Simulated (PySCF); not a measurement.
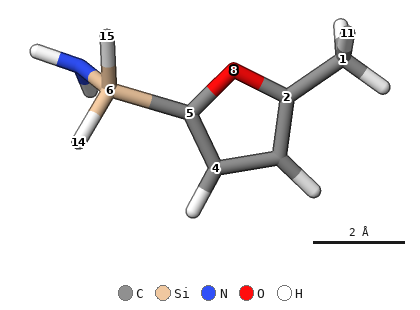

*The input geometry (stick view, seen at a tilt; atoms are numbered from 1 in the order of the input).*

# Run report: C₅H₉NOSi, NMR shielding calculation

System: C₅H₉NOSi.
Method: GIAO PBE/pcSseg-1 NMR shielding, non-relativistic, IEF-PCM acetone (PySCF 2.14.0).

The geometry comes from this level: GFN2-xTB. It belongs to a series of runs on one base structure; here: solvent acetone; PBE/pcSseg-1; damp 0.1. Figures and captions count atoms from 1; the log counts them from 0 in places.

## Output
```
damping 0.10 in the first 6 cycles
final grid: 138520 points
cycle   1  E = -614.7074667980  dE =  1.052e+00  |g| = 7.690e-01  |ddm| = 3.915e+00
cycle   2  E = -614.5867781445  dE =  1.207e-01  |g| = 1.076e+00  |ddm| = 1.821e+00
cycle   3  E = -614.2890829620  dE =  2.977e-01  |g| = 1.688e+00  |ddm| = 2.254e+00
cycle   4  E = -613.1885513032  dE =  1.101e+00  |g| = 2.628e+00  |ddm| = 5.436e+00
cycle   5  E = -611.7468681898  dE =  1.442e+00  |g| = 4.096e+00  |ddm| = 6.054e+00
cycle   6  E = -603.0740558555  dE =  8.673e+00  |g| = 5.538e+00  |ddm| = 2.092e+01
cycle   7  E = -575.3892598374  dE =  2.768e+01  |g| = 1.217e+01  |ddm| = 2.288e+01
cycle   8  E = -609.3134861335  dE = -3.392e+01  |g| = 5.427e+00  |ddm| = 9.418e+00
cycle   9  E = -611.8406382680  dE = -2.527e+00  |g| = 3.400e+00  |ddm| = 3.751e+00
cycle  10  E = -614.0929704875  dE = -2.252e+00  |g| = 1.838e+00  |ddm| = 3.821e+00
cycle  11  E = -614.5462785933  dE = -4.533e-01  |g| = 1.099e+00  |ddm| = 1.985e+00
cycle  12  E = -614.8013192041  dE = -2.550e-01  |g| = 4.278e-01  |ddm| = 1.106e+00
cycle  13  E = -614.8347641929  dE = -3.344e-02  |g| = 1.553e-01  |ddm| = 4.268e-01
cycle  14  E = -614.8388737426  dE = -4.110e-03  |g| = 6.864e-02  |ddm| = 1.605e-01
cycle  15  E = -614.8399628739  dE = -1.089e-03  |g| = 1.130e-02  |ddm| = 7.029e-02
cycle  16  E = -614.8399808770  dE = -1.800e-05  |g| = 7.647e-03  |ddm| = 1.601e-02
cycle  17  E = -614.8399956382  dE = -1.476e-05  |g| = 1.486e-03  |ddm| = 7.303e-03
cycle  18  E = -614.8399960508  dE = -4.127e-07  |g| = 6.205e-04  |ddm| = 1.690e-03
cycle  19  E = -614.8399961258  dE = -7.495e-08  |g| = 2.198e-04  |ddm| = 5.754e-04
cycle  20  E = -614.8399961364  dE = -1.058e-08  |g| = 6.056e-05  |ddm| = 2.255e-04
cycle  21  E = -614.8399961371  dE = -7.485e-10  |g| = 2.763e-05  |ddm| = 7.513e-05
converged SCF energy = -614.8399961371

GIAO shielding tensors (ppm)
atom      isotropic    diamagn.    paramagn.     s11        s22        s33       span
  0 C      166.679     245.616     -78.937    153.596    159.177    187.263     33.667
  1 C       20.065     258.649    -238.584    -51.109     22.337     88.967    140.075
  2 C       70.532     254.429    -183.897     -8.403     70.716    149.282    157.686
  3 C       54.925     254.511    -199.586    -38.255     54.102    148.928    187.184
  4 C       27.544     257.090    -229.546    -41.192     23.211    100.613    141.805
  5 Si     385.239     881.816    -496.577    358.608    374.398    422.711     64.102
  6 N      255.120     315.242     -60.123    212.596    250.966    301.797     89.201
  7 O        6.234     401.487    -395.253   -130.646    -72.896    222.243    352.888
  8 H       29.005      28.019       0.986     24.812     27.060     35.144     10.332
  9 H       29.101      26.909       2.191     24.272     28.444     34.585     10.312
 10 H       29.032      27.505       1.526     24.631     27.395     35.068     10.437
 11 H       25.153      33.889      -8.736     22.945     25.610     26.903      3.958
 12 H       24.550      33.432      -8.882     22.769     24.191     26.691      3.922
 13 H       26.059      29.191      -3.132     22.657     24.199     31.321      8.664
 14 H       26.329      29.550      -3.221     23.776     24.242     30.969      7.193
 15 H       31.321      27.416       3.904     23.944     26.106     43.912     19.968
 16 H       31.450      31.724      -0.274     24.085     29.094     41.172     17.086
```

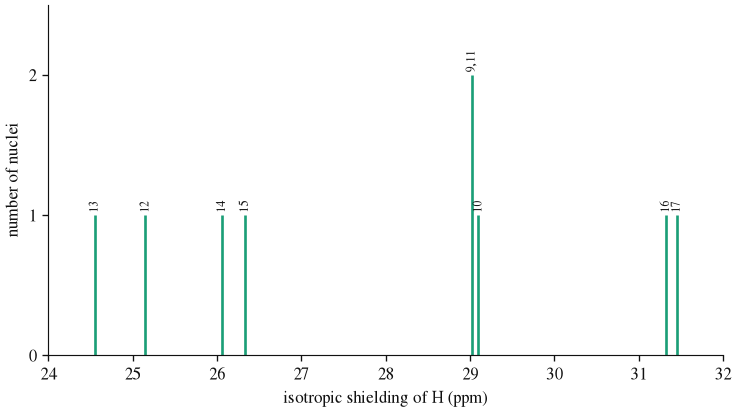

*Isotropic shieldings of the hydrogen nuclei in this fixed geometry, labelled by atom number; shielding grows to the right, so chemical shift grows to the left.*

The least shielded is H13 (24.6 ppm), the most shielded H17 (31.5 ppm).

This output came from the following input.

## The input
```
{"job": {"kind": "nmr", "xc": "PBE", "basis": "pcSseg-1", "solvent": "acetone", "pop": true, "scf": {"damp": 0.1}}, "charge": 0, "multiplicity": 1}
C     -2.865704     0.625166     0.578452
C     -1.619491    -0.064211     0.147994
C     -1.355116    -1.378483    -0.109283
C      0.006202    -1.437903    -0.482849
C      0.491201    -0.161027    -0.425887
Si     2.171842     0.579088    -0.778633
N      2.991401     0.660124     0.736367
O     -0.508717     0.672420    -0.043359
H     -2.736759     1.065891     1.566845
H     -3.686120    -0.085589     0.611771
H     -3.113150     1.427935    -0.114984
H     -2.044806    -2.195430    -0.041066
H      0.560570    -2.311945    -0.759760
H      2.811324    -0.271866    -1.798118
H      2.057380     1.958384    -1.248268
H      3.923788     1.038823     0.769289
H      2.909159    -0.109349     1.381579
```

The first line tells a small driver script what to run in PySCF; the rest is the geometry in Å.

Command:
```bash
OMP_NUM_THREADS=1 python <driver script> task.json out
```

## Results in brief

- outcome: converged
- total energy: −614.839996 hartree
- HOMO: −5.43 eV
- LUMO: −1.02 eV
- dipole moment: 1.59 D
- isotropic shielding, C: 20.1 to 166.7 ppm
- isotropic shielding, Si: 385.2 ppm
- isotropic shielding, N: 255.1 ppm
- isotropic shielding, O: 6.2 ppm
- isotropic shielding, H: 24.6 to 31.5 ppm
- hardware: 1 CPU thread, shared host
- wall time: 33 s
- peak memory: 0.93 GiB

Settings chosen away from the usual ones: solvent acetone; PBE/pcSseg-1; damp 0.1.

Hardware used: one thread of Arm Neoverse V1. The machine was shared with other jobs.
